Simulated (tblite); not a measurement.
## C$_{3}$H$_{5}$ClN$_{2}$Si: geometry relaxation

C$_{3}$H$_{5}$ClN$_{2}$Si, computed with GFN2-xTB geometry optimisation, gas phase (tblite 0.8.0).

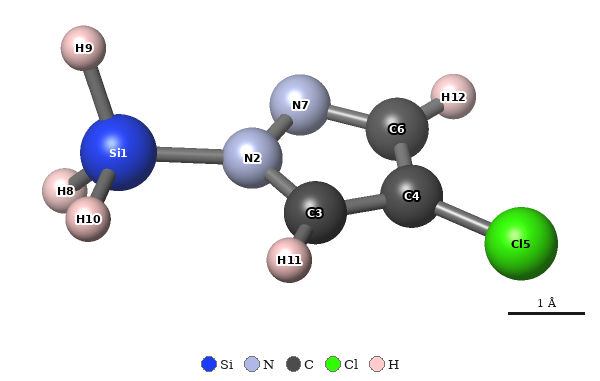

Fig. 1: The starting structure (ball-and-stick view, seen at a tilt; atoms are numbered from 1 in the order of the input). Bond lengths as drawn: C–C 1.38 to 1.40 Å, C–Cl 1.67 Å, C–H 1.08 to 1.09 Å, C–N 1.34 to 1.36 Å, H–Si 1.49 to 1.50 Å, N–N 1.35 Å and N–Si 1.78 Å.

Input:
```
{"job": {"xc": "GFN2-xTB", "basis": "xTB", "kind": "relax"}, "charge": 0, "multiplicity": 1}
Si    -0.404100    -0.123800     1.423100
N      0.140300     0.518800    -0.146500
C     -0.220700     0.001100    -1.347900
C      0.414100     0.777800    -2.301300
Cl     0.350100     0.628200    -3.968300
C      1.148100     1.712300    -1.559600
N      0.994400     1.566300    -0.240800
H     -1.161300     0.916500     2.192300
H      0.733500    -0.619900     2.244800
H     -1.338300    -1.273200     1.202600
H     -0.907100    -0.837300    -1.454800
H      1.795000     2.497400    -1.921900
```

The first line tells a small driver script what to run in tblite; the rest is the geometry in Å.

Machine: 1 CPU thread, shared host.

Launched with:
```bash
OMP_NUM_THREADS=1 python <driver script> task.json out
```

The program's output:
```
step      E/eV     max force
  0    -574.37364    2.337
  1    -574.48615    0.636
  2    -574.51837    0.420
  3    -574.53260    0.275
  4    -574.53714    0.222
  5    -574.54656    0.277
  6    -574.55613    0.378
  7    -574.56375    0.268
  8    -574.56830    0.187
  9    -574.57138    0.161
 10    -574.57326    0.126
 11    -574.57410    0.074
 12    -574.57450    0.066
 13    -574.57491    0.078
 14    -574.57560    0.093
 15    -574.57660    0.109
 16    -574.57759    0.087
 17    -574.57832    0.067
 18    -574.57893    0.071
 19    -574.57957    0.092
 20    -574.58023    0.087
 21    -574.58085    0.067
 22    -574.58144    0.065
 23    -574.58197    0.071
 24    -574.58235    0.055
 25    -574.58252    0.024
 26    -574.58257    0.016
 27    -574.58259    0.013
 28    -574.58261    0.012
 29    -574.58263    0.012
 30    -574.58263    0.009
 31    -574.58264    0.006
 32    -574.58264    0.004
 33    -574.58264    0.004
 34    -574.58265    0.004
 35    -574.58265    0.005
 36    -574.58265    0.004
 37    -574.58265    0.002
 38    -574.54494    0.695
 39    -574.56603    0.445
 40    -574.57710    0.310
 41    -574.58158    0.167
 42    -574.58216    0.112
 43    -574.58263    0.047
 44    -574.58278    0.023
 45    -574.58282    0.013
 46    -574.58283    0.012
 47    -574.58285    0.012
 48    -574.58287    0.012
 49    -574.58288    0.009
 50    -574.58289    0.007
 51    -574.58289    0.006
 52    -574.58290    0.006
 53    -574.58290    0.004
 54    -574.58290    0.004
 55    -574.58290    0.004
 56    -574.58290    0.004
 57    -574.58290    0.003
```

Trajectory as extended XYZ (Å, eV, eV/Å), 12 frames, from step=0 to step=57:
```
12
Properties=species:S:1:pos:R:3:forces:R:3 step=0 energy=-574.37364
Si   -0.4041   -0.1238    1.4231   -0.2730  -0.0480   0.7710
N     0.1403    0.5188   -0.1465   -0.3070  -0.5360   1.1210
C    -0.2207    0.0011   -1.3479    0.0770   0.3360  -0.1830
C     0.4141    0.7778   -2.3013   -0.0950  -0.2080   1.1170
Cl    0.3501    0.6282   -3.9683   -0.0330  -0.0680  -0.8480
C     1.1481    1.7123   -1.5596    0.6660   0.8420   0.9200
N     0.9944    1.5663   -0.2408   -0.8770  -1.0740  -1.8810
H    -1.1613    0.9165    2.1923    0.3900  -0.2920  -0.4850
H     0.7335   -0.6199    2.2448   -0.2310   0.2520  -0.4450
H    -1.3383   -1.2732    1.2026    0.4030   0.4690  -0.2080
H    -0.9071   -0.8373   -1.4548    0.4360   0.5040   0.1510
H     1.7950    2.4974   -1.9219   -0.1560  -0.1770  -0.0290
12
Properties=species:S:1:pos:R:3:forces:R:3 step=5 energy=-574.54656
Si   -0.4149   -0.1279    1.4633    0.0660   0.1190  -0.1120
N     0.1181    0.4802   -0.1192   -0.0020   0.0390  -0.0830
C    -0.2264    0.0115   -1.3436    0.0310  -0.0100  -0.0210
C     0.4187    0.7746   -2.2865   -0.0090   0.0280   0.2750
Cl    0.3464    0.6234   -3.9892   -0.0020  -0.0040   0.0180
C     1.1519    1.7165   -1.5353    0.0040   0.0040   0.1680
N     0.9579    1.5243   -0.2469   -0.0020  -0.0440  -0.1700
H    -1.1393    0.9219    2.1607    0.0080   0.1670  -0.0280
H     0.7371   -0.5994    2.2122    0.1810   0.0340  -0.0170
H    -1.3092   -1.2399    1.1705   -0.0530  -0.0740  -0.1580
H    -0.8875   -0.8164   -1.4504   -0.1240  -0.1550  -0.0560
H     1.7913    2.4953   -1.9139   -0.0960  -0.1040   0.1840
12
Properties=species:S:1:pos:R:3:forces:R:3 step=10 energy=-574.57326
Si   -0.4080   -0.1151    1.4652   -0.0310  -0.0820   0.0280
N     0.0998    0.4604   -0.1203   -0.0010  -0.0210   0.0250
C    -0.2393   -0.0061   -1.3435   -0.0260  -0.0350  -0.0220
C     0.4137    0.7710   -2.2660   -0.0340  -0.0490  -0.1110
Cl    0.3459    0.6233   -3.9716    0.0230   0.0310   0.0230
C     1.1434    1.7043   -1.5059   -0.0100  -0.0080  -0.0580
N     0.9409    1.4982   -0.2278   -0.0030   0.0230   0.0780
H    -1.1187    0.9733    2.1294    0.0500  -0.0020  -0.0170
H     0.7836   -0.5690    2.1787   -0.0310   0.0590  -0.0280
H    -1.2954   -1.2262    1.1088    0.0140   0.0260   0.0680
H    -0.9022   -0.8368   -1.4649    0.0010   0.0080  -0.0190
H     1.7804    2.4868   -1.8604    0.0480   0.0490   0.0340
12
Properties=species:S:1:pos:R:3:forces:R:3 step=15 energy=-574.57660
Si   -0.4118   -0.1229    1.4651    0.0320   0.0880  -0.0310
N     0.0962    0.4508   -0.1225   -0.0510  -0.0140  -0.0470
C    -0.2425   -0.0113   -1.3493    0.0260   0.0050  -0.0060
C     0.4119    0.7671   -2.2717    0.0260   0.0550   0.0900
Cl    0.3529    0.6326   -3.9760    0.0100   0.0110  -0.0130
C     1.1383    1.7011   -1.5039    0.0120   0.0090   0.0370
N     0.9330    1.4936   -0.2246   -0.0260  -0.0740  -0.0720
H    -1.0996    0.9820    2.1212   -0.0080   0.0150   0.0090
H     0.7885   -0.5477    2.1706    0.0460  -0.0160   0.0290
H    -1.2998   -1.2291    1.1248   -0.0510  -0.0630   0.0380
H    -0.9065   -0.8406   -1.4736    0.0030  -0.0030  -0.0170
H     1.7836    2.4884   -1.8385   -0.0190  -0.0130  -0.0180
12
Properties=species:S:1:pos:R:3:forces:R:3 step=20 energy=-574.58023
Si   -0.4112   -0.1219    1.4624   -0.0060  -0.0270   0.0390
N     0.0785    0.4340   -0.1360    0.0310   0.0010   0.0300
C    -0.2448   -0.0188   -1.3673   -0.0380   0.0020   0.0010
C     0.4151    0.7728   -2.2745   -0.0090  -0.0300  -0.0380
Cl    0.3667    0.6503   -3.9813    0.0160   0.0190  -0.0050
C     1.1361    1.6983   -1.4945   -0.0020  -0.0190   0.0000
N     0.9190    1.4739   -0.2212    0.0150   0.0410   0.0440
H    -1.0792    0.9986    2.1142   -0.0220   0.0020  -0.0110
H     0.8030   -0.5244    2.1658   -0.0170  -0.0180  -0.0270
H    -1.3121   -1.2409    1.1676    0.0520   0.0580   0.0390
H    -0.9099   -0.8460   -1.4946   -0.0060  -0.0200  -0.0690
H     1.7830    2.4882   -1.8188   -0.0140  -0.0100  -0.0030
12
Properties=species:S:1:pos:R:3:forces:R:3 step=25 energy=-574.58252
Si   -0.4084   -0.1179    1.4687    0.0070   0.0180  -0.0060
N     0.0682    0.4198   -0.1412   -0.0040  -0.0050  -0.0060
C    -0.2531   -0.0234   -1.3783    0.0170  -0.0060   0.0040
C     0.4156    0.7723   -2.2765   -0.0040  -0.0010   0.0040
Cl    0.3823    0.6695   -3.9851    0.0040   0.0040   0.0070
C     1.1335    1.6918   -1.4863   -0.0170   0.0030  -0.0100
N     0.9093    1.4614   -0.2152   -0.0060  -0.0130  -0.0170
H    -1.0726    1.0128    2.1059   -0.0120   0.0060   0.0010
H     0.8140   -0.5154    2.1565    0.0100  -0.0120   0.0000
H    -1.3105   -1.2387    1.2100   -0.0040  -0.0070   0.0010
H    -0.9122   -0.8530   -1.5300    0.0060   0.0200   0.0110
H     1.7781    2.4850   -1.8067    0.0030  -0.0070   0.0110
12
Properties=species:S:1:pos:R:3:forces:R:3 step=31 energy=-574.58264
Si   -0.4078   -0.1164    1.4692    0.0020   0.0040  -0.0040
N     0.0682    0.4186   -0.1418    0.0010   0.0000  -0.0010
C    -0.2517   -0.0248   -1.3788   -0.0030   0.0020   0.0020
C     0.4151    0.7722   -2.2772    0.0010   0.0000   0.0050
Cl    0.3835    0.6707   -3.9854    0.0000   0.0000  -0.0020
C     1.1316    1.6922   -1.4868    0.0030  -0.0010   0.0020
N     0.9084    1.4606   -0.2159   -0.0010   0.0000  -0.0010
H    -1.0746    1.0142    2.1051    0.0000  -0.0010  -0.0040
H     0.8152   -0.5172    2.1552    0.0000  -0.0020  -0.0020
H    -1.3098   -1.2383    1.2125   -0.0010  -0.0020   0.0020
H    -0.9129   -0.8520   -1.5297   -0.0010  -0.0030   0.0030
H     1.7786    2.4842   -1.8048   -0.0010   0.0020   0.0000
12
Properties=species:S:1:pos:R:3:forces:R:3 step=36 energy=-574.58265
Si   -0.4076   -0.1161    1.4688   -0.0020  -0.0030   0.0020
N     0.0683    0.4187   -0.1419    0.0000   0.0020   0.0010
C    -0.2520   -0.0246   -1.3787    0.0010   0.0000   0.0000
C     0.4153    0.7722   -2.2770    0.0000   0.0000  -0.0010
Cl    0.3835    0.6707   -3.9853    0.0000   0.0000   0.0000
C     1.1320    1.6921   -1.4867   -0.0010   0.0000   0.0000
N     0.9084    1.4607   -0.2159    0.0020   0.0010   0.0010
H    -1.0750    1.0142    2.1041    0.0000   0.0010  -0.0010
H     0.8154   -0.5178    2.1544    0.0000   0.0000  -0.0010
H    -1.3097   -1.2383    1.2130    0.0000   0.0000   0.0010
H    -0.9130   -0.8522   -1.5285    0.0000   0.0000   0.0000
H     1.7785    2.4845   -1.8046   -0.0010  -0.0010   0.0000
12
Properties=species:S:1:pos:R:3:forces:R:3 step=41 energy=-574.58158
Si   -0.4196   -0.1086    1.4751    0.0700   0.0030  -0.1520
N     0.0836    0.4038   -0.1409    0.0210   0.0280  -0.0050
C    -0.2479   -0.0291   -1.3793   -0.0170   0.0100   0.0320
C     0.4134    0.7705   -2.2791    0.0510   0.0450  -0.0090
Cl    0.3714    0.6775   -3.9900   -0.0050  -0.0030   0.0550
C     1.1421    1.6840   -1.4900   -0.0530  -0.0690   0.0720
N     0.9264    1.4447   -0.2176    0.0170   0.0080  -0.0450
H    -1.3189    0.9210    1.9859   -0.0120   0.0010   0.0210
H     0.8128   -0.2386    2.2442   -0.0480  -0.0020  -0.0140
H    -1.1042   -1.3785    1.2268    0.0090   0.0190   0.0340
H    -0.9152   -0.8503   -1.5318   -0.0110  -0.0250   0.0070
H     1.7938    2.4731   -1.8071   -0.0220  -0.0150   0.0040
12
Properties=species:S:1:pos:R:3:forces:R:3 step=46 energy=-574.58283
Si   -0.4174   -0.1070    1.4668   -0.0040  -0.0050   0.0020
N     0.0849    0.4054   -0.1426   -0.0020   0.0000   0.0000
C    -0.2491   -0.0281   -1.3794    0.0040   0.0040   0.0040
C     0.4145    0.7707   -2.2782    0.0030   0.0070  -0.0050
Cl    0.3711    0.6773   -3.9867    0.0000   0.0000  -0.0030
C     1.1418    1.6828   -1.4884    0.0030  -0.0020  -0.0010
N     0.9279    1.4450   -0.2172    0.0030  -0.0030  -0.0080
H    -1.3177    0.9184    1.9864   -0.0050   0.0010   0.0040
H     0.8083   -0.2389    2.2424   -0.0040  -0.0020  -0.0040
H    -1.1031   -1.3767    1.2301   -0.0020  -0.0050   0.0090
H    -0.9152   -0.8513   -1.5304   -0.0010  -0.0040   0.0080
H     1.7917    2.4719   -1.8067    0.0040   0.0100  -0.0060
12
Properties=species:S:1:pos:R:3:forces:R:3 step=51 energy=-574.58289
Si   -0.4185   -0.1075    1.4662   -0.0030   0.0050   0.0020
N     0.0854    0.4059   -0.1429    0.0050   0.0010   0.0010
C    -0.2488   -0.0275   -1.3795    0.0000   0.0000  -0.0010
C     0.4147    0.7714   -2.2788   -0.0020  -0.0040   0.0000
Cl    0.3710    0.6775   -3.9873   -0.0010   0.0010   0.0000
C     1.1430    1.6830   -1.4892   -0.0020   0.0010  -0.0020
N     0.9293    1.4449   -0.2180    0.0020   0.0040   0.0020
H    -1.3189    0.9178    1.9872    0.0000  -0.0050  -0.0030
H     0.8071   -0.2397    2.2413    0.0020  -0.0020   0.0010
H    -1.1038   -1.3781    1.2330   -0.0020  -0.0010   0.0010
H    -0.9148   -0.8514   -1.5281    0.0020   0.0040  -0.0020
H     1.7919    2.4733   -1.8078   -0.0020  -0.0050   0.0000
12
Properties=species:S:1:pos:R:3:forces:R:3 step=57 energy=-574.58290
Si   -0.4187   -0.1074    1.4663    0.0020  -0.0010  -0.0010
N     0.0862    0.4061   -0.1426    0.0000   0.0000   0.0000
C    -0.2483   -0.0273   -1.3791   -0.0010   0.0000   0.0000
C     0.4147    0.7713   -2.2788    0.0000   0.0000   0.0010
Cl    0.3707    0.6777   -3.9872   -0.0010   0.0000  -0.0020
C     1.1429    1.6832   -1.4896    0.0020   0.0000   0.0020
N     0.9298    1.4454   -0.2182    0.0000   0.0000   0.0020
H    -1.3200    0.9169    1.9867   -0.0020   0.0000   0.0000
H     0.8071   -0.2403    2.2412    0.0000   0.0000   0.0010
H    -1.1043   -1.3782    1.2340    0.0000   0.0010  -0.0010
H    -0.9146   -0.8508   -1.5280   -0.0010  -0.0020   0.0000
H     1.7920    2.4729   -1.8086    0.0010   0.0010  -0.0010
```

Key numbers:

```csv
quantity,value
outcome,converged
total energy,−574.5829 eV
peak memory,0.18 GiB
```

Run time: the GFN2-xTB geometry optimisation behind this (12 atoms in its input) needed 0.11 s of wall time on one thread of Arm Neoverse V1. The machine was shared, so the time is rough.
